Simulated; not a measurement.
**Run report: ZrS, single-point calculation**

The run: single-point calculation of ZrS (Fm-3m, 2 atoms in the cell). Method and program: DFT, PBE, plane waves, PAW, no spin polarisation.

The structure was made by a generator, so it may or may not be a known phase. Figures and captions count atoms from 1; the log counts them from 0 in places.

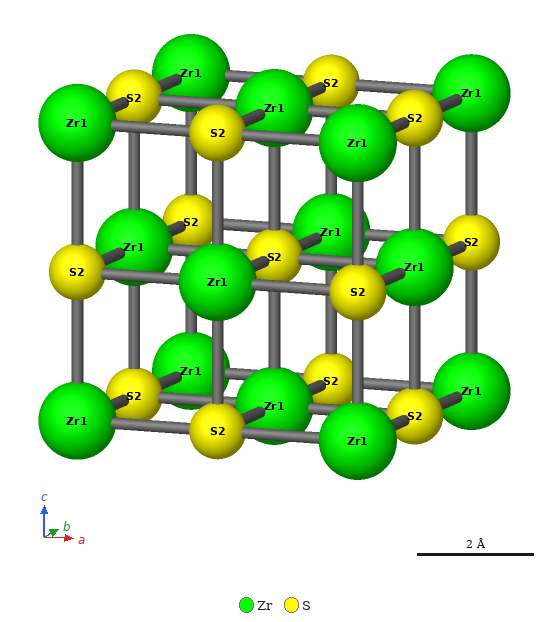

*The structure as given in the input (ball-and-stick view of the cell 4 times as large as that of the calculation, set on its symmetry axes, seen slightly off an axis; atoms are numbered from 1 in the order of the input). An atom can appear more than once, as a periodic image.*

Near neighbours in the periodic cell (some may lie outside the picture): Zr has 6 S at 2.61 Å; S has 6 Zr at 2.61 Å.

## Input file
```yaml
crystal:
  lattice:
    - [0.0, 2.6139229332, 2.6139229332]
    - [2.6139229332, 0.0, 2.6139229332]
    - [2.6139229332, 2.6139229332, 0.0]
  atoms:
    - { symbol: Zr, position: [0.0, 0.0, 0.0] }
    - { symbol: S, position: [0.5, 0.5, 0.5] }
basis:
  ecutwfc: 420
kpoints:
  mp_grid: { grid: [18, 18, 18] }
hamiltonian:
  xc: pbe
scf:
  occupations: { method: gaussian, width: 0.1 }
  algorithm: density_mixing
output:
  forces: true
  eigenvalues: true
  stress: true
```

Run as:
```bash
dft run input.yaml --threads 1 --pin off --max-ram 2560MiB --backend cpu --events-out ev --progress --plain --runs-dir out
```

## The program's output
```
Engine: dft, aarch64-unknown-linux-gnu
Pseudopotentials: kind: paw
Pseudopotential: Zr, paw, valence charge 12, recommended cutoff 420 eV (normal), Zr.paw
Pseudopotential: S, paw, valence charge 6, recommended cutoff 420 eV (normal), S.paw
Functional definition: PBE
  parameter kappa = 0.804
  parameter beta = 0.06672455060314922
  exchange = pbe_x(kappa = kappa, mu = beta*pi^2/3)
  correlation = pbe_c(beta = beta)
Crystal: 2 atoms, lattice volume = 35.720 Å³
Basis set: ecut = 420 eV, 725 PW (Γ), exchange–correlation on 50×50×50 points (8 copies of the dense FFT grid, shifted against one another)
Bands: 13, of which v1, the nominal top of the filled ones, is band 9 counted from 1 (8 counted from 0)
Symmetry: 48 space group operations
Space group: Fm-3m (ITA 225), of the structure as read, at distance tolerance 3.3e-5 Å
k-points: 195 of 5832
Non-local potential: Zr, projectors of the file, l = 0: 3, l = 1: 2, l = 2: 2, l = 3: 2
Non-local potential: S, projectors of the file, l = 0: 2, l = 1: 2, l = 2: 2
PAW form: soft (Blöchl's): semilocal exchange-correlation on the pseudo side does not see the compensation charge
PAW one-centre angular grid: Zr, 590 points (default); XC on 64 Gauss nodes
PAW one-centre angular grid: S, 110 points (default); XC on 64 Gauss nodes
Initial density: superposition of atomic densities (neutral atoms: chi_scale 0, normalization atom), corrected by the library's trained network
Initial wavefunctions: pseudopotential atomic-orbital guess
Functional: x = pbe(κ = 0.804, μ = 0.2195149727645171), c = pbe(β = 0.06672455060314922)
SCF iter   1: F=—  HF=-5088.689626 eV  |F-HF|=—  |Δ(HF+E_count)|=         —  Δρ=1.77e-3  dr2=7.35e-4  ethr=1.77e-3  ⟨swp⟩=5.4  Hψ=32073  notcnv=0
automatic band count: the SCF goes on with 17 bands, as 13 were too few: the levels above may hold too much charge
preconditioner: auto → Kerker (q_TF=auto, 2.434 Å⁻¹)  [metal: Δε(μ)=0.006 eV  Ē_g=11.537 eV  σ=0.100 eV  W_gap=0.03  n_scr=14 (ndim 8)  ℏωp=19.6 eV  f_vac=0.000  D(μ)=1.48/eV (n_scr^D=14)]
SCF iter   2: F=—  HF=-5088.687537 eV  |F-HF|=—  |Δ(HF+E_count)|=   2.09e-3  Δρ=1.11e-3  dr2=4.04e-4  ethr=4.08e-6  ⟨swp⟩=2.0  Hψ=5961  notcnv=0
SCF iter   3: F=—  HF=-5088.687581 eV  |F-HF|=—  |Δ(HF+E_count)|=   4.33e-5  Δρ=3.58e-4  dr2=3.84e-5  ethr=2.24e-6  ⟨swp⟩=2.8  Hψ=4525  notcnv=0
SCF iter   4: F=—  HF=-5088.687621 eV  |F-HF|=—  |Δ(HF+E_count)|=   3.97e-5  Δρ=8.03e-5  dr2=2.33e-6  ethr=2.13e-7  ⟨swp⟩=2.5  Hψ=3528  notcnv=0
iter 5 did not close the SCF: its close was put off for the readings that it lacked (scf_convergence_deferred on its scf_iter line)
SCF iter   5: F=-5088.687621 eV  HF=-5088.687621 eV  |F-HF|=3.38e-8  |Δ(HF+E_count)|=   1.57e-7  Δρ=1.70e-5  dr2=8.89e-8  ethr=1.30e-8  ⟨swp⟩=2.0  Hψ=3963  notcnv=0
SCF iter   6: F=-5088.687621 eV  HF=-5088.687621 eV  |F-HF|=1.39e-9  |Δ(HF+E_count)|=   4.22e-8  Δρ=2.88e-6  dr2=2.25e-9  ethr=4.94e-10  ⟨swp⟩=5.3  Hψ=14646  notcnv=0
SCF 1 converged in 6 iterations: F = -5088.687621 eV  dr2 = 2.25e-9
  greatest PAW one-centre occupation: 0.996 electrons in one spin orbital (limit 2), on the Zr atom at site 0 (counted from 0), in its partial waves of l = 0
```

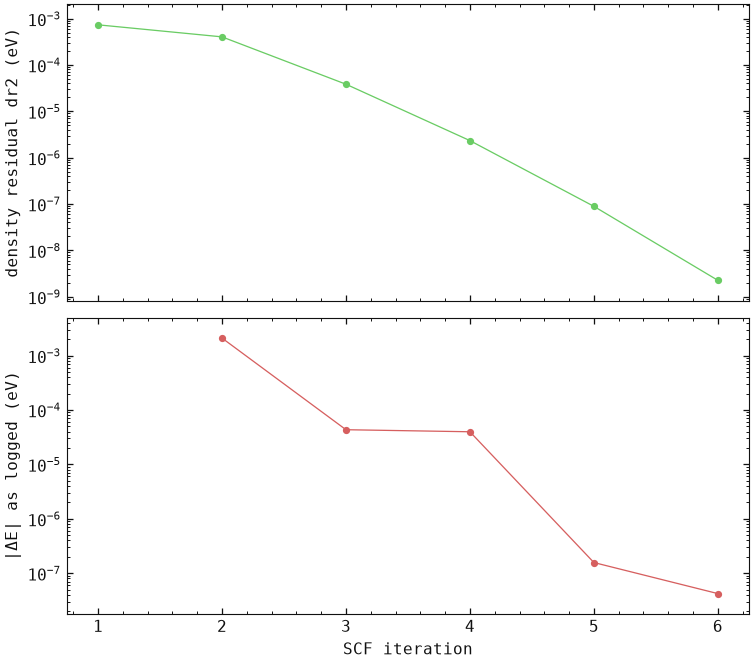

*Convergence of the self-consistent field: density residual dr2 and size of the energy change against the SCF iteration.*

The residual falls at every step.

```
SCF converged after 6 iterations
Free energy (F): -5088.687621 eV
Harris-Foulkes:  -5088.687621 eV  (|F-HF|=1.39e-9)
Internal energy: -5088.680228 eV  (E = F + TS)
E sigma→0 (E₀):  -5088.683924 eV
Entropy (-TS):   -0.007393 eV (-3.696 meV/atom)
Fermi energy:    14.830899 eV
--- Per-component energies (eV) ---
  E_band       = -69.005179
  E_kinetic    = 445.035570
  E_local      = -691.629968  (includes V_loc(G=0)·N_el)
  E_nonlocal   = 107.731889
  E_hartree    = 218.426747
  E_xc         = -261.138364
  E_vxc        = -281.718499  (∫ρ·V_xc dr)
  E_paw        = -3554.418544  (= ΣΔE_a)
  E_vpaw       = -85.278092  (= ΣTr[D̂ρ^β])
  E_aug_tail   = 0.000027  (compensation charges beyond the density's cutoff)
  E_ewald      = -1352.687585
  E_smearing   = -0.007393  (= −TS)
  E_closure    = -0.000000  (closes the sum)
  Σ components = -5088.687621   (vs F -5088.687621, Δ=0.00e0)
--- Forces (eV/Å), atoms counted from 1 ---
  atom   1  Zr    -0.00000000     0.00000000     0.00000000
  atom   2  S      0.00000000     0.00000000     0.00000000
  max |Σ_I F_I| component: 2.24e-30 eV/Å
--- Stress (GPa, compression-positive) ---
       -0.001455       0.000000       0.000000
        0.000000      -0.001455       0.000000
       -0.000000      -0.000000      -0.001455
  P = ⅓ Tr σ = -0.0015 GPa (-0.015 kbar)
--- Band table (eV; the first three rows and the last of 195) ---
  k-point 0: bands = ["-35.1619", "-13.1296", "-13.1296", "-13.1296", "-1.1034", "11.2639", "11.2639", "11.2639", "13.4443", "13.4443", "13.4443", "14.1264", "14.1264", "16.7818", "22.0212", "27.0124", "27.0124"]
  k-point 1: bands = ["-35.1611", "-13.1411", "-13.1306", "-13.1306", "-1.0632", "11.0097", "11.0949", "11.0949", "13.5201", "13.5201", "13.5481", "14.3422", "14.3422", "16.9665", "22.1562", "26.7437", "26.8654"]
  k-point 2: bands = ["-35.1587", "-13.1738", "-13.1333", "-13.1333", "-0.9456", "10.4108", "10.7085", "10.7085", "13.7074", "13.7074", "13.7500", "14.9061", "14.9061", "17.4671", "22.5165", "26.1207", "26.4178"]
  k-point 194: bands = ["-35.1256", "-13.3419", "-13.3124", "-13.2587", "0.0511", "8.6921", "8.7760", "8.9714", "14.3612", "15.3174", "16.5875", "17.2226", "17.2440", "21.9859", "22.7735", "23.2799", "23.8854"]
```

## Summary

| quantity | value |
| --- | --- |
| outcome | converged |
| space group (tolerance 0.01 Å) | Fm-3m (225) |
| electrons treated | 18 |
| free energy | −5088.6876 eV |
| Fermi energy | 14.831 eV |
| gap on the k-point mesh | none (metallic) |
| pressure | 0.00 GPa |
| largest force (length of the vector) | under 0.001 eV/Å |
| hardware | 1 thread of Arm Neoverse V2, 128 GiB of memory available, shared host |
| wall time | 6.9 s |
| peak memory | 0.38 GiB |

Settings chosen away from the usual ones: scf.algorithm set to density_mixing.
